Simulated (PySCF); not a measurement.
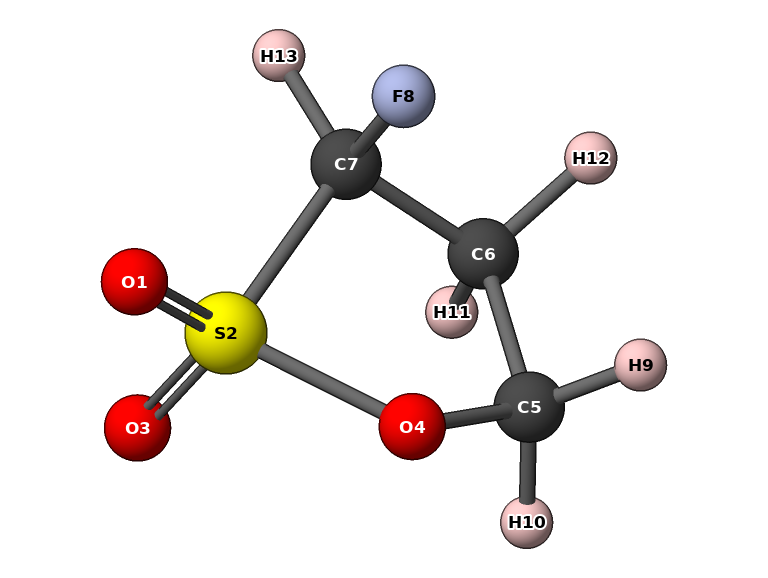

The questions are on isotropic NMR shieldings of the C atoms. Geometry: a frame of a GFN2-xTB molecular-dynamics simulation, not a minimum. Level of theory: GIAO PBE0/pcSseg-1 NMR shielding, non-relativistic, gas phase (PySCF 2.14.0).

List the isotropic NMR shieldings of the C atoms.

```
atom  σ (ppm)
  C5    127.7
  C6    152.4
  C7     88.8
```

Timing: the PBE0/pcSseg-1 NMR shielding run behind this (13 atoms in its input) took 48 s of wall time on one thread (processor not recorded).
